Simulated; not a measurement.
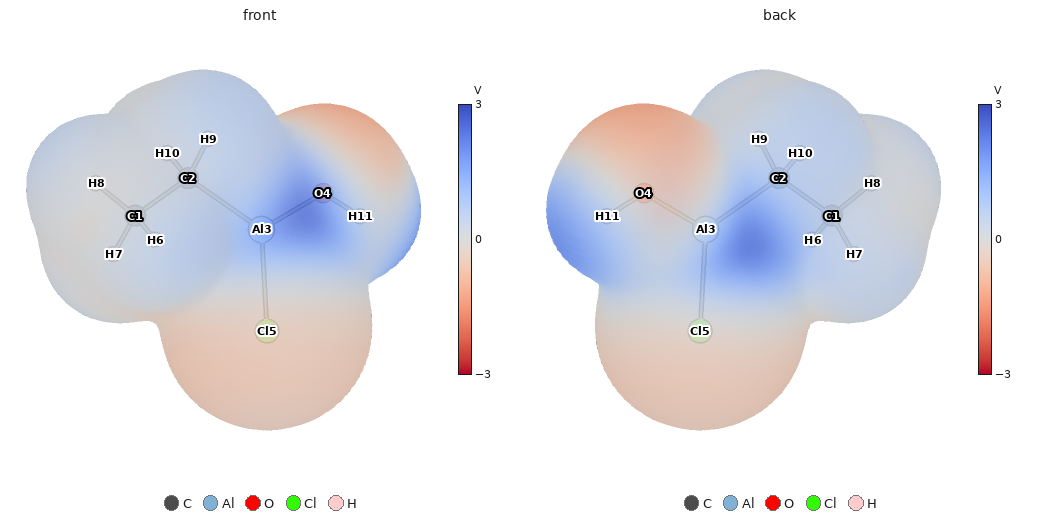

Figure 1: C$_{2}$H$_{6}$AlClO. The molecular electrostatic potential painted on the density surface at 0.001 e/bohr³, seen from the front and from behind; the colour scale runs from red (negative) to blue (positive).

Geometry: PBE0-D4/def2-TZVP.

These are results of RKS PBE0-D4/def2-TZVPP, not measurements.

Input file:

```
crystal:
  periodic: [false, false, false]
  atoms:
    - {symbol: C, position_ang: [-0.715811, -0.198289, -1.511895]}
    - {symbol: C, position_ang: [-0.078889, -0.757513, -0.240853]}
    - {symbol: Al, position_ang: [0.497307, 0.549627, 1.073168]}
    - {symbol: O, position_ang: [1.222561, 0.046449, 2.513844]}
    - {symbol: Cl, position_ang: [0.243281, 2.616258, 0.754337]}
    - {symbol: H, position_ang: [-0.030703, 0.459000, -2.052567]}
    - {symbol: H, position_ang: [-1.608167, 0.392322, -1.291461]}
    - {symbol: H, position_ang: [-1.013083, -0.996368, -2.198053]}
    - {symbol: H, position_ang: [0.794088, -1.375261, -0.485252]}
    - {symbol: H, position_ang: [-0.768184, -1.442889, 0.267697]}
    - {symbol: H, position_ang: [1.523102, 0.649763, 3.191637]}
basis:
  gaussian: {orbitals: def2-TZVPP}
hamiltonian: {xc: pbe0, dispersion: d4}
output: {orbitals: {seedname: orbitals}}
```

Run with:

```sh
dft run in.yaml --threads 4 --pin off --events-out ev --progress --plain --max-ram 10444MiB
```

> Which sites attract a positive test charge, and which a negative one?

A positive charge is drawn to the negative regions and a negative charge to the positive ones. The most negative region (about −1.2 V) lies over O4, the most positive (about +2.2 V) over Al3. O4 is a likely acceptor of a hydrogen bond.

Run time: a run of the PBE0-D4/def2-TZVPP single point behind this (11 atoms in its input) took 3 s on 4 threads of Arm Neoverse V2. The host was shared, and the program was a development build.
